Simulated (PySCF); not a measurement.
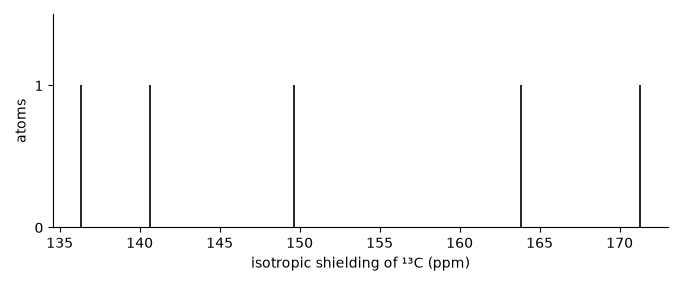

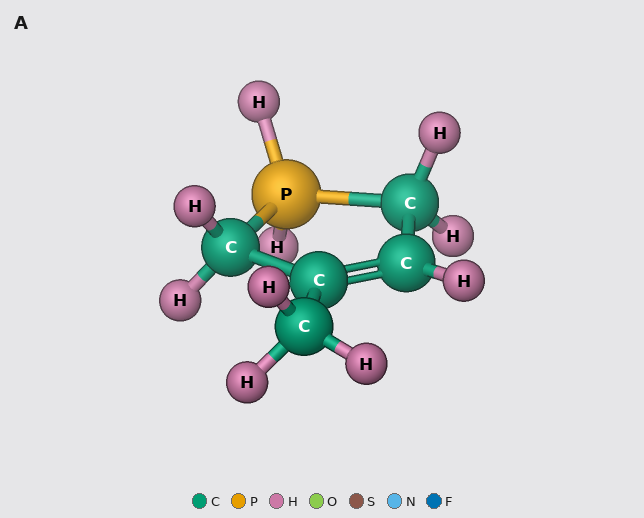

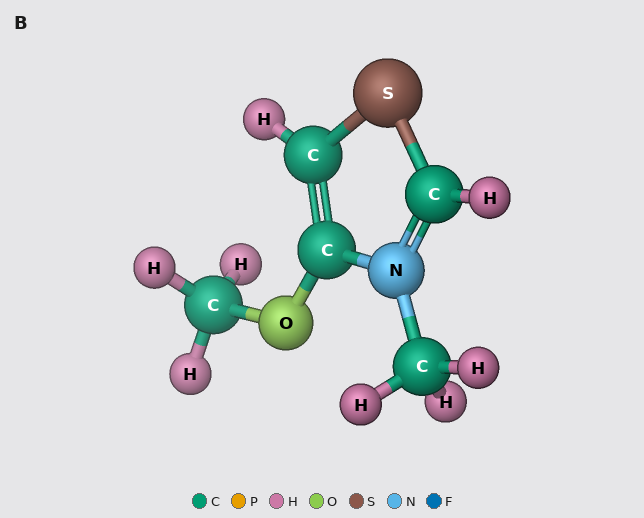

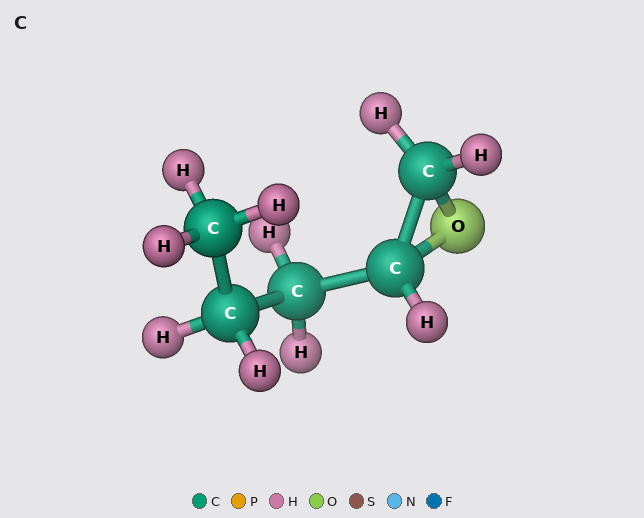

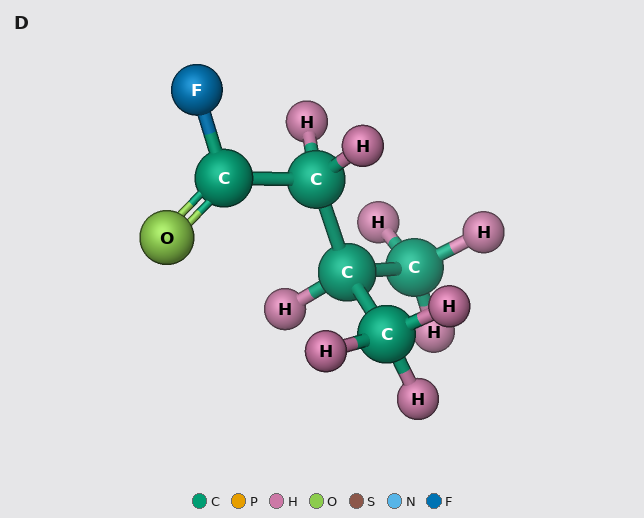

The sticks are computed shieldings of one of the molecules, for one fixed geometry (GFN2-xTB) with near-equal lines merged to their mean. Low shielding means a high chemical shift. Method: GIAO PBE0/pcSseg-1 NMR shielding, non-relativistic, gas phase (PySCF 2.14.0).

Question: Match the spectrum to a structure.

Answer: C, `CCC[C@@H]1CO1`. Its 5 C atoms give lines at 136.3, 140.7, 149.6, 163.9, 171.2 ppm.

Run times: 4 timed runs behind this (PBE0/pcSseg-1 NMR shielding; inputs of 16 atoms) took 57 to 69 s of wall time each, on one thread (processor not recorded).
